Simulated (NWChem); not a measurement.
Property calculation of C₂H₃Si (part 1 of 2)

The run: property calculation of C₂H₃Si, multiplicity 2. Method and program: SVWN5/def2-TZVPP, UKS (NWChem 7.3.0).

The run did not end well. The geometry comes from this level: PBE0-D4/def2-TZVP.

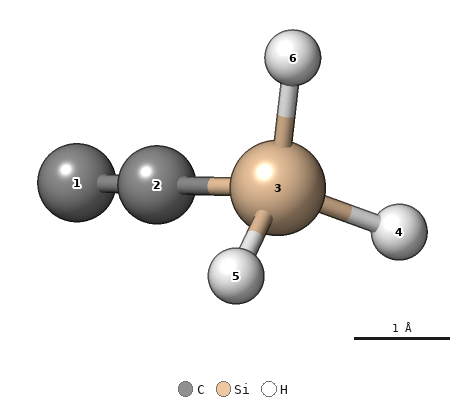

**Figure 1.** The input geometry (ball-and-stick view, seen at a tilt; atoms are numbered from 1 in the order of the input). Bond lengths as drawn: C–C 1.21 Å, C–Si 1.83 Å and H–Si 1.48 Å.

The input:
```
start mymol
title "C2H3Si SVWN5"
memory 2200 mb

geometry noautosym nocenter noautoz
  C     1.099800   -1.943700    1.067500
  C     0.563900   -0.994100    0.538900
  Si   -0.246300    0.437400   -0.257000
  H    -1.451000   -0.035700   -0.979200
  H     0.706200    1.059100   -1.207200
  H    -0.630600    1.412800    0.790800
end

basis spherical bse
  * library def2-TZVPP
end

dft
  xc slater vwn_5
  mult 2
  grid fine
  convergence energy 1e-08
  iterations 100
  mulliken
  noprint "final vectors analysis"
end

property
  dipole
  quadrupole
  mulliken
end

task dft property
```

Launched with:
```bash
nwchem mymol.nw > mymol.out
```

Log:
```
Northwest Computational Chemistry Package (NWChem) 7.3.0
             --------------------------------------------------------

           Job information
           ---------------

    nwchem branch   = 7.3.0
    use scalapack   = T
    input           = mymol.nw
    prefix          = mymol.
    data base       = ./mymol.db
    status          = startup
    nproc           =        1

           Memory information
           ------------------

    heap     =     72089596 doubles =      550.0 Mbytes
    stack    =     72089601 doubles =      550.0 Mbytes
    global   =    144179200 doubles =     1100.0 Mbytes (distinct from heap & stack)
    total    =    288358397 doubles =     2200.0 Mbytes
    verify   = yes
    hardfail = no

           Directory information
           ---------------------

  0 permanent = .
  0 scratch   = .

                                NWChem Input Module
                                -------------------

                                   C2H3Si SVWN5
                                   ------------

 Scaling coordinates for geometry "geometry" by  1.889725989
 (inverse scale =  0.529177249)

                             Geometry "geometry" -> ""
                             -------------------------

 Output coordinates in angstroms (scale by  1.889725989 to convert to a.u.)

  No.       Tag          Charge          X              Y              Z
 ---- ---------------- ---------- -------------- -------------- --------------
    1 C                    6.0000     1.09980000    -1.94370000     1.06750000
    2 C                    6.0000     0.56390000    -0.99410000     0.53890000
    3 Si                  14.0000    -0.24630000     0.43740000    -0.25700000
    4 H                    1.0000    -1.45100000    -0.03570000    -0.97920000
    5 H                    1.0000     0.70620000     1.05910000    -1.20720000
    6 H                    1.0000    -0.63060000     1.41280000     0.79080000

      Atomic Mass
      -----------

      C                 12.000000
      Si                27.976930
      H                  1.007825

 Effective nuclear repulsion energy (a.u.)      76.3671384620

            Nuclear Dipole moment (a.u.)
            ----------------------------
        X                 Y               Z
 ---------------- ---------------- ----------------
     9.7483404847   -17.1341455385     8.7773992718

            XYZ format geometry
            -------------------
     6
 geometry
 C                     1.09980000    -1.94370000     1.06750000
 C                     0.56390000    -0.99410000     0.53890000
 Si                   -0.24630000     0.43740000    -0.25700000
 H                    -1.45100000    -0.03570000    -0.97920000
 H                     0.70620000     1.05910000    -1.20720000
 H                    -0.63060000     1.41280000     0.79080000

 ==============================================================================
                                internuclear distances
 ------------------------------------------------------------------------------
       center one      |      center two      | atomic units |  angstroms
 ------------------------------------------------------------------------------
    2 C                |   1 C                |     2.28988  |     1.21175
    3 Si               |   2 C                |     3.45312  |     1.82731
    4 H                |   3 Si               |     2.80081  |     1.48213
    5 H                |   3 Si               |     2.80078  |     1.48211
    6 H                |   3 Si               |     2.80099  |     1.48222
 ------------------------------------------------------------------------------
                         number of included internuclear distances:          5
 ==============================================================================

 ==============================================================================
                                 internuclear angles
 ------------------------------------------------------------------------------
        center 1       |       center 2       |       center 3       |  degrees
 ------------------------------------------------------------------------------
    1 C                |   2 C                |   3 Si               |   179.92
    2 C                |   3 Si               |   4 H                |   108.82
    2 C                |   3 Si               |   5 H                |   108.84
    2 C                |   3 Si               |   6 H                |   108.82
    4 H                |   3 Si               |   5 H                |   110.11
    4 H                |   3 Si               |   6 H                |   110.11
    5 H                |   3 Si               |   6 H                |   110.11
 ------------------------------------------------------------------------------
                            number of included internuclear angles:          7
 ==============================================================================

 Summary of "ao basis" -> "" (spherical)
 ------------------------------------------------------------------------------
       Tag                 Description            Shells   Functions and Types
 ---------------- ------------------------------  ------  ---------------------
 *                         def2-TZVPP                 on all atoms

                              NWChem Property Module
                              ----------------------

                                   C2H3Si SVWN5

  itol2e modified to match energy
  convergence criterion.

                                 NWChem DFT Module
                                 -----------------

                                   C2H3Si SVWN5

                      Basis "ao basis" -> "ao basis" (spherical)
                      -----
  [basis functions not shown]

 Summary of "ao basis" -> "ao basis" (spherical)
 ------------------------------------------------------------------------------
       Tag                 Description            Shells   Functions and Types
 ---------------- ------------------------------  ------  ---------------------
 C                         def2-TZVPP               11       31   5s3p2d1f
 Si                        def2-TZVPP               14       42   5s5p3d1f
 H                         def2-TZVPP                6       14   3s2p1d

 Summary of "ao basis" -> "ao basis" (spherical)
 ------------------------------------------------------------------------------
       Tag                 Description            Shells   Functions and Types
 ---------------- ------------------------------  ------  ---------------------
 C                         def2-TZVPP               11       31   5s3p2d1f
 Si                        def2-TZVPP               14       42   5s5p3d1f
 H                         def2-TZVPP                6       14   3s2p1d

  Caching 1-el integrals

            General Information
            -------------------
          SCF calculation type: DFT
          Wavefunction type:  spin polarized.
          No. of atoms     :     6
          No. of electrons :    29
           Alpha electrons :    15
            Beta electrons :    14
          Charge           :     0
          Spin multiplicity:     2
          Use of symmetry is: off; symmetry adaption is: off
          Maximum number of iterations: 100
          AO basis - number of functions:   146
                     number of shells:    54
          Convergence on energy requested:  1.00D-08
          Convergence on density requested:  1.00D-05
          Convergence on gradient requested:  5.00D-04

              XC Information
              --------------
                        Slater Exchange Functional  1.000 local
                      VWN V Correlation Functional  1.000 local

             Grid Information
             ----------------
          Grid used for XC integration:  fine
          Radial quadrature: Mura-Knowles
          Angular quadrature: Lebedev.
          Tag              B.-S. Rad. Rad. Pts. Rad. Cut. Ang. Pts.
          ---              ---------- --------- --------- ---------
          C                   0.70       70          11.0       590
          Si                  1.10      123          11.0       770
          H                   0.35       60          11.0       590
          Grid pruning is: on
          Number of quadrature shells:   443
          Spatial weights used:  Erf1

          Convergence Information
          -----------------------
          Convergence aids based upon iterative change in
          total energy or number of iterations.
          Levelshifting, if invoked, occurs when the
          HOMO/LUMO gap drops below (HL_TOL):  1.00D-02
          DIIS, if invoked, will attempt to extrapolate
          using up to (NFOCK): 10 stored Fock matrices.

                    Damping( 0%)  Levelshifting(0.5)       DIIS
                  --------------- ------------------- ---------------
          dE  on:    start            ASAP                start
          dE off:    2 iters        100 iters           100 iters

      Screening Tolerance Information
      -------------------------------
          Density screening/tol_rho:  1.00D-11
          AO Gaussian exp screening on grid/accAOfunc:  18
          CD Gaussian exp screening on grid/accCDfunc:  20
          XC Gaussian exp screening on grid/accXCfunc:  20
          Schwarz screening/accCoul:  1.00D-09

      Superposition of Atomic Density Guess
      -------------------------------------

 Sum of atomic energies:        -365.67749450

      Non-variational initial energy
      ------------------------------

 Total energy =    -366.665734
 1-e energy   =    -654.004940
 2-e energy   =     210.972067
 HOMO         =      -0.320889
 LUMO         =       0.034608

   Time after variat. SCF:      0.5

     ---------------------------------------------
      Total Density - Mulliken Population Analysis
     ---------------------------------------------

    Atom       Charge   Shell Charges
 -----------   ------   -------------------------------------------------------
    1 C    6     6.08   0.86  1.12  0.61  0.72  0.29  0.94  1.09  0.38  0.02  0.05  0.01
    2 C    6     6.26   0.86  1.12  0.61  0.64  0.08  1.20  1.29  0.40  0.01  0.03  0.01
    3 Si  14    13.50   2.00  0.59  1.39  0.85  0.44  4.11  1.73  0.50  1.23  0.44  0.00  0.09  0.10  0.02
    4 H    1     1.05   0.22  0.54  0.27  0.00  0.01  0.00
    5 H    1     1.05   0.22  0.54  0.27  0.00  0.01  0.00
    6 H    1     1.05   0.22  0.54  0.27  0.00  0.01  0.00

     --------------------------------------------
      Spin Density - Mulliken Population Analysis
     --------------------------------------------

    Atom       Charge   Shell Charges
 -----------   ------   -------------------------------------------------------
    1 C    6     0.77   0.00 -0.00  0.04  0.07  0.14  0.23  0.24  0.05  0.00  0.00  0.00
    2 C    6     0.13   0.00 -0.00  0.01  0.00 -0.01  0.11  0.03 -0.02  0.00  0.01  0.00
    3 Si  14     0.08   0.00  0.00 -0.00  0.00 -0.00  0.00 -0.00  0.01  0.04  0.02  0.00  0.00  0.00  0.00
    4 H    1     0.01   0.00  0.00  0.00  0.00  0.00  0.00
    5 H    1     0.01   0.00  0.00  0.00  0.00  0.00  0.00
    6 H    1     0.01   0.00  0.00  0.00  0.00  0.00  0.00
   Time prior to 1st pass:      0.5

 Grid_pts file          = ./mymol.gridpts.0
 Record size in doubles =  12289        No. of grid_pts per rec  =   3070
 Max. records in memory =    124        Max. recs in file   = *********

           Memory utilization after 1st SCF pass:
           Heap Space remaining (MW):       37.00            37004724
          Stack Space remaining (MW):       72.09            72088220

   convergence    iter        energy       DeltaE   RMS-Dens  Diis-err    time
 ---------------- ----- ----------------- --------- --------- ---------  ------
 d= 0,ls=0.0,diis     1   -365.3847735557 -4.42D+02  3.10D-03  3.31D-01     3.5
                                                     5.64D-03  3.02D-01
 d= 0,ls=0.5,diis     2   -365.3126259661  7.21D-02  1.76D-03  2.48D-01     6.5
                                                     1.63D-03  1.54D-01
 d= 0,ls=0.5,diis     3   -365.4161770716 -1.04D-01  1.33D-03  1.48D-02     9.4
                                                     1.08D-03  7.05D-03
 d= 0,ls=0.5,diis     4   -365.4233886520 -7.21D-03  1.01D-03  1.14D-03    12.3
                                                     6.57D-04  5.34D-04
 d= 0,ls=0.5,diis     5   -365.4242690080 -8.80D-04  6.26D-04  2.27D-04    15.3
                                                     2.45D-04  1.36D-04
  Resetting Diis
 d= 0,ls=0.5,diis     6   -365.4245150371 -2.46D-04  3.35D-04  7.19D-05    18.3
                                                     5.69D-05  3.27D-05
 d= 0,ls=0.5,diis     7   -365.4246007689 -8.57D-05  1.75D-04  2.66D-05    21.4
                                                     3.53D-05  1.12D-05
 d= 0,ls=0.5,diis     8   -365.4246391232 -3.84D-05  8.56D-05  7.20D-06    24.3
                                                     3.69D-05  1.35D-05
 d= 0,ls=0.5,diis     9   -365.4246586276 -1.95D-05  4.64D-05  4.86D-06    27.3
                                                     3.16D-05  4.61D-06
 d= 0,ls=0.5,diis    10   -365.4246698135 -1.12D-05  2.37D-05  3.16D-06    30.2
                                                     2.22D-05  2.99D-06
 d= 0,ls=0.5,diis    11   -365.4246766351 -6.82D-06  1.57D-05  1.80D-06    33.2
                                                     1.21D-05  2.00D-06
 d= 0,ls=0.5,diis    12   -365.4246808767 -4.24D-06  1.02D-05  6.48D-07    36.2
                                                     7.45D-06  1.47D-06
 d= 0,ls=0.5,diis    13   -365.4246834105 -2.53D-06  6.93D-06  3.13D-07    39.2
                                                     4.67D-06  1.04D-06
 d= 0,ls=0.5,diis    14   -365.4246850386 -1.63D-06  5.54D-06  1.84D-07    42.1
                                                     3.28D-06  7.13D-07
 d= 0,ls=0.5,diis    15   -365.4246860061 -9.68D-07  3.58D-06  1.64D-07    45.0
                                                     2.55D-06  6.10D-07
 d= 0,ls=0.5,diis    16   -365.4246866887 -6.83D-07  2.73D-06  1.13D-07    47.9
                                                     2.09D-06  4.45D-07
 d= 0,ls=0.5,diis    17   -365.4246871402 -4.52D-07  1.82D-06  9.24D-08    50.9
                                                     1.72D-06  3.32D-07
 d= 0,ls=0.5,diis    18   -365.4246874616 -3.21D-07  1.48D-06  7.00D-08    53.9
                                                     1.48D-06  2.40D-07
 d= 0,ls=0.5,diis    19   -365.4246876677 -2.06D-07  1.08D-06  7.35D-08    56.8
                                                     1.25D-06  1.94D-07
 d= 0,ls=0.5,diis    20   -365.4246878149 -1.47D-07  7.14D-07  6.96D-08    59.7
                                                     1.05D-06  1.55D-07
 d= 0,ls=0.5,diis    21   -365.4246879295 -1.15D-07  6.17D-07  5.42D-08    62.7
                                                     9.46D-07  1.16D-07
 d= 0,ls=0.5,diis    22   -365.4246880060 -7.65D-08  4.16D-07  5.11D-08    65.6
                                                     8.29D-07  9.49D-08
 d= 0,ls=0.5,diis    23   -365.4246880685 -6.25D-08  3.19D-07  4.06D-08    68.5
                                                     7.77D-07  7.33D-08
 d= 0,ls=0.5,diis    24   -365.4246881190 -5.04D-08  2.37D-07  3.07D-08    71.4
                                                     7.50D-07  5.53D-08
 d= 0,ls=0.5,diis    25   -365.4246881599 -4.09D-08  1.85D-07  2.22D-08    74.4
                                                     7.50D-07  4.18D-08
```

Cost: the NWChem run behind this (6 atoms in its input) lasted 4.6 min of wall time on one thread of AMD EPYC 9R45 (Zen 5). The host was shared, so the time is rough.
